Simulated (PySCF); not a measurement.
NMR shielding calculation, with input and output: Si₂AsN₂H₈Cl

The run: NMR shielding calculation of Si₂AsN₂H₈Cl. Method and program: GIAO PBE0/pcSseg-1 NMR shielding, non-relativistic, gas phase (PySCF 2.14.0).

The geometry comes from this level: GFN2-xTB, rigid scan. Figures and captions count atoms from 1; the log counts them from 0 in places.

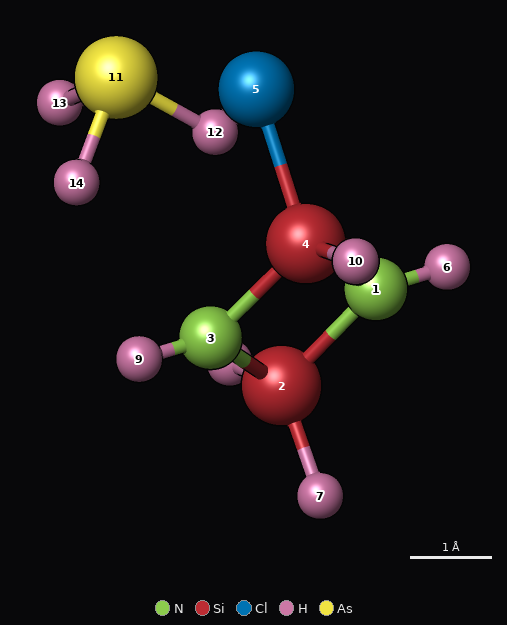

The structure (ball-and-stick view, seen at a tilt; atoms are numbered from 1 in the order of the input). Bond lengths as drawn: As–H 1.49 to 1.51 Å, Cl–Si 2.01 Å, H–N 1.00 Å, H–Si 1.45 to 1.46 Å and N–Si 1.73 to 1.75 Å.

## Input
```
{"job": {"kind": "nmr", "xc": "PBE0", "basis": "pcSseg-1", "pop": false}, "charge": 0, "multiplicity": 1, "parts": [{"atoms": "0-9", "charge": 0, "multiplicity": 1}, {"atoms": "10-13", "charge": 0, "multiplicity": 1}]}
N      0.592009    -0.073669     0.983819
Si     0.504964    -1.176200    -0.366568
N     -0.802192    -0.129074    -0.854768
Si    -0.726039     0.941160     0.504599
Cl    -0.202517     2.827033     0.052742
H      1.202461    -0.040638     1.777744
H      0.054069    -2.508305     0.016722
H      1.663360    -1.138761    -1.252200
H     -1.415008    -0.154444    -1.647262
H     -1.885487     0.972901     1.376874
As     1.962651     2.553535    -2.207971
H      2.497510     1.598072    -1.195355
H      2.965448     2.025533    -3.205197
H      0.992432     1.520418    -2.673840
```

The first line tells a small driver script what to run in PySCF; the rest is the geometry in Å.

Machine: 1 CPU thread, shared host.

Launch command:
```bash
OMP_NUM_THREADS=1 python <driver script> task.json out
```

## Log
```
coarse grid: 56488 points
cycle   1  E = -3388.3023754780  dE = -2.354e-01  |g| = 9.146e-01  |ddm| = 3.526e+00
cycle   2  E = -3388.2186844218  dE =  8.369e-02  |g| = 9.936e-01  |ddm| = 1.281e+00
cycle   3  E = -3388.3940285048  dE = -1.753e-01  |g| = 1.957e-01  |ddm| = 9.341e-01
cycle   4  E = -3388.4018201117  dE = -7.792e-03  |g| = 4.471e-02  |ddm| = 1.897e-01
cycle   5  E = -3388.4020969415  dE = -2.768e-04  |g| = 6.836e-03  |ddm| = 4.477e-02
cycle   6  E = -3388.4021076525  dE = -1.071e-05  |g| = 1.477e-03  |ddm| = 1.021e-02
cycle   7  E = -3388.4021081863  dE = -5.338e-07  |g| = 4.132e-04  |ddm| = 2.048e-03
final grid: 113632 points
cycle   8  E = -3388.4021353456  dE = -7.749e-08  |g| = 4.478e-04  |ddm| = 2.279e-03
cycle   9  E = -3388.4021353317  dE =  1.392e-08  |g| = 5.283e-04  |ddm| = 9.954e-04
cycle  10  E = -3388.4021353825  dE = -5.077e-08  |g| = 6.253e-05  |ddm| = 5.182e-04
cycle  11  E = -3388.4021353833  dE = -8.122e-10  |g| = 1.242e-05  |ddm| = 6.043e-05
```

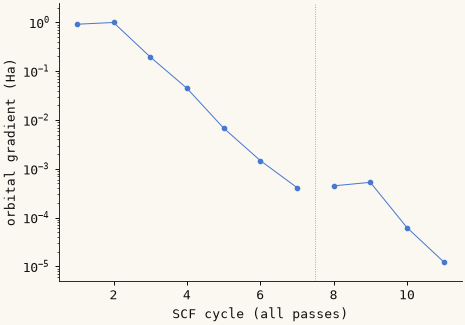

Convergence of the self-consistent field: orbital gradient against the SCF cycle. The dotted line marks the change from a coarse to the final integration grid. The first 7 cycles use a coarse grid, the final grid takes over at cycle 8, and the field converges after 11 cycles in all.

```
converged SCF energy = -3388.4021353833

GIAO shielding tensors (ppm)
atom      isotropic    diamagn.    paramagn.     s11        s22        s33       span
  0 N      230.760     324.735     -93.974    192.829    221.293    278.158     85.329
  1 Si     371.427     880.421    -508.994    348.029    369.064    397.188     49.159
  2 N      230.883     324.741     -93.858    193.456    222.259    276.933     83.476
  3 Si     367.942     879.502    -511.560    351.656    368.958    383.212     31.557
  4 Cl     803.524    1150.037    -346.514    729.066    756.053    925.452    196.387
  5 H       31.229      32.679      -1.450     24.380     25.492     43.816     19.436
  6 H       26.086      29.264      -3.178     22.475     23.297     32.485     10.010
  7 H       25.972      30.152      -4.180     21.601     25.756     30.559      8.958
  8 H       31.300      32.726      -1.426     24.635     25.775     43.489     18.854
  9 H       25.809      28.405      -2.596     20.830     23.656     32.942     12.113
 10 As    1954.468    2877.589    -923.121   1866.900   1971.414   2025.089    158.189
 11 H       29.530      30.372      -0.842     21.394     26.816     40.381     18.987
 12 H       29.477      28.624       0.853     22.469     22.483     43.478     21.009
 13 H       29.388      30.291      -0.904     20.966     26.724     40.472     19.506
```

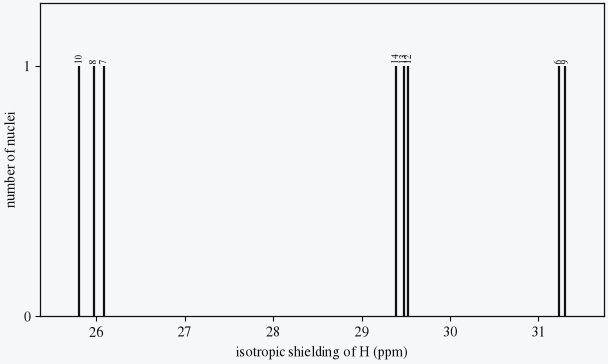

Isotropic shieldings of the hydrogen nuclei in this fixed geometry, labelled by atom number; shielding grows to the right, so chemical shift grows to the left. The least shielded is H10 (25.8 ppm), the most shielded H9 (31.3 ppm).

## Summary

```csv
quantity,value
outcome,converged
total energy,−3388.402135 hartree
HOMO,−7.24 eV
LUMO,−0.33 eV
dipole moment,2.24 D
"isotropic shielding, N",230.8 to 230.9 ppm
"isotropic shielding, Si",367.9 to 371.4 ppm
"isotropic shielding, Cl",803.5 ppm
"isotropic shielding, H",25.8 to 31.3 ppm
"isotropic shielding, As",1954.5 ppm
wall time,49 s
peak memory,0.93 GiB
```

## Remarks

Spin–orbit coupling is left out, which matters for the heavy atoms.

Hardware: one thread of Arm Neoverse N1. The machine was shared with other jobs.
